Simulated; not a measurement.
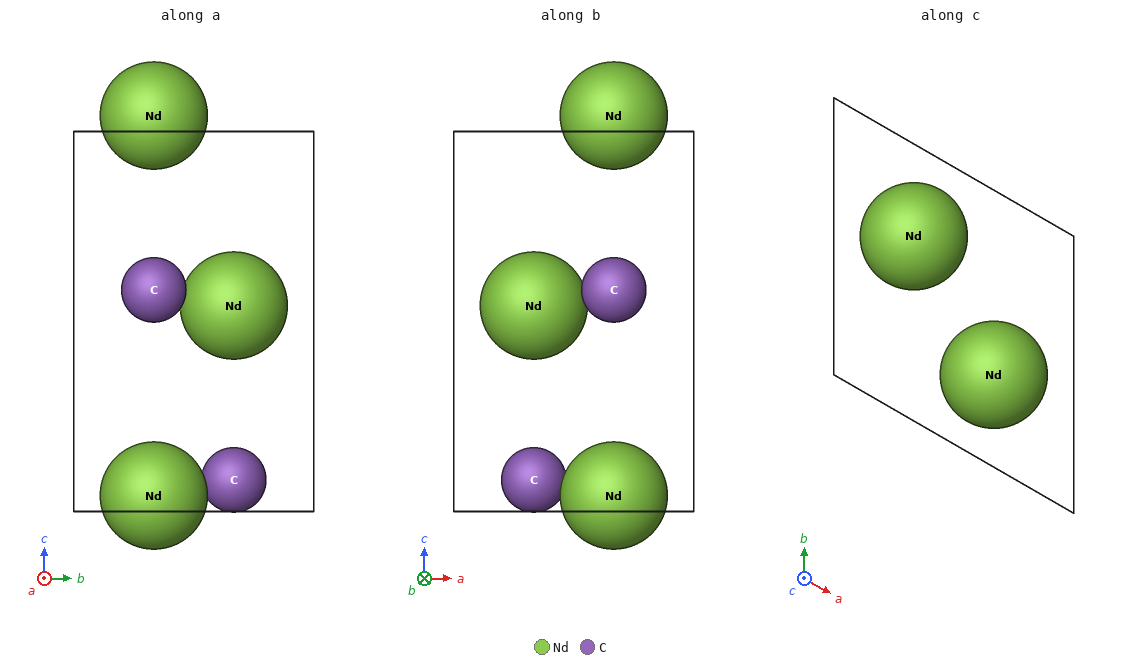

Spheres-only representation of a periodic structure, projected along the a axis, along the b axis and along the c axis. The lines enclose the conventional unit cell; boundary atoms appear with their images.

Lattice parameters: a = 4.1320 Å, b = 4.1320 Å, c = 5.6684 Å, α = 90.000°, β = 90.000°, γ = 120.000°.

Transcribe the picture into a CIF in P1 with every atom of the cell.

Answer.
```cif
data_structure
_symmetry_space_group_name_H-M 'P 1'
_symmetry_Int_Tables_number 1
_cell_length_a 4.1320
_cell_length_b 4.1320
_cell_length_c 5.6684
_cell_angle_alpha 90.000
_cell_angle_beta 90.000
_cell_angle_gamma 120.000
_cell_volume 83.81
loop_
_atom_site_label
_atom_site_type_symbol
_atom_site_fract_x
_atom_site_fract_y
_atom_site_fract_z
_atom_site_occupancy
Nd1 Nd 0.6667 0.3333 0.0420 1
Nd2 Nd 0.3333 0.6667 0.5420 1
C1 C 0.6667 0.3333 0.5832 1
C2 C 0.3333 0.6667 0.0832 1
```

It goes back to a structure type filled with these elements by a generator (whether the compound takes this form wasn't checked). It was relaxed at fixed volume with DFT PBE, scalar-relativistic, plane waves, PAW.

Cost: the PBE fixed-volume relaxation behind this (4 atoms in its input) needed 80 s (wall time) on 2 threads of Arm Neoverse V2, with a peak memory of 0.62 GiB. Command: `dft run input.yaml --threads 2 --pin off --max-ram 2662MiB --backend cpu --events-out ev --progress --plain --runs-dir out`. The host was shared, so the time is rough. The program was a development build.
